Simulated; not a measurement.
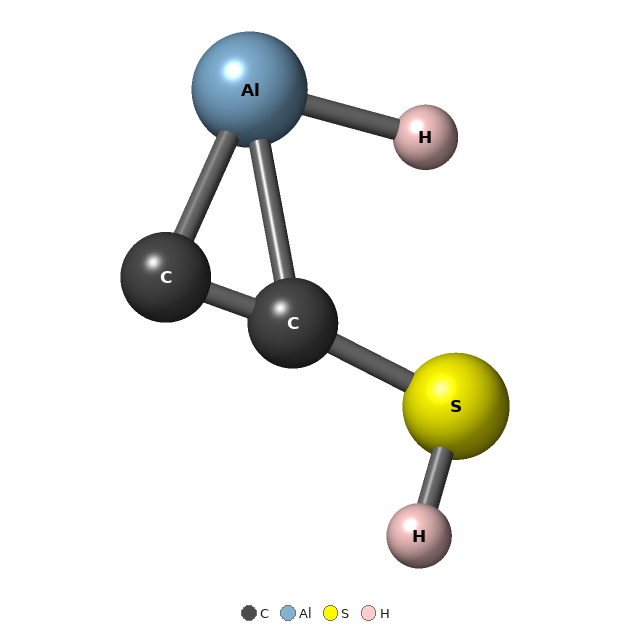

The picture shows a molecular structure as a ball-and-stick model. Every bond is drawn as one stick, whatever its order.

The species has charge −1 and is a spin singlet. Computed geometry: PBE0-D4/def2-TZVPD optimisation. No frequency run is at hand to confirm it as a minimum.

Which formula does it have?

Answer. C2H2AlS(-), 6 atoms: 2 carbon, 2 hydrogen, 1 aluminium and 1 sulfur.

Count the bonded pairs by element.

Answer. 2 C–Al, 1 C–C, 1 S–H, 1 Al–H, 1 C–S. Sticks follow a distance rule.

How many sets of symmetry-equivalent atoms are there?

Answer. 6: 1 C, 1 C, 1 Al, 1 S, 1 H, 1 H.

Give the symmetry (Schoenflies symbol).

Answer. Cs.

Run time: the PBE0-D4/def2-TZVPD run behind this (6 atoms in its input) needed 18 s on 2 threads of Intel Xeon 6975P-C. The host was shared with other jobs. The program was a development build.
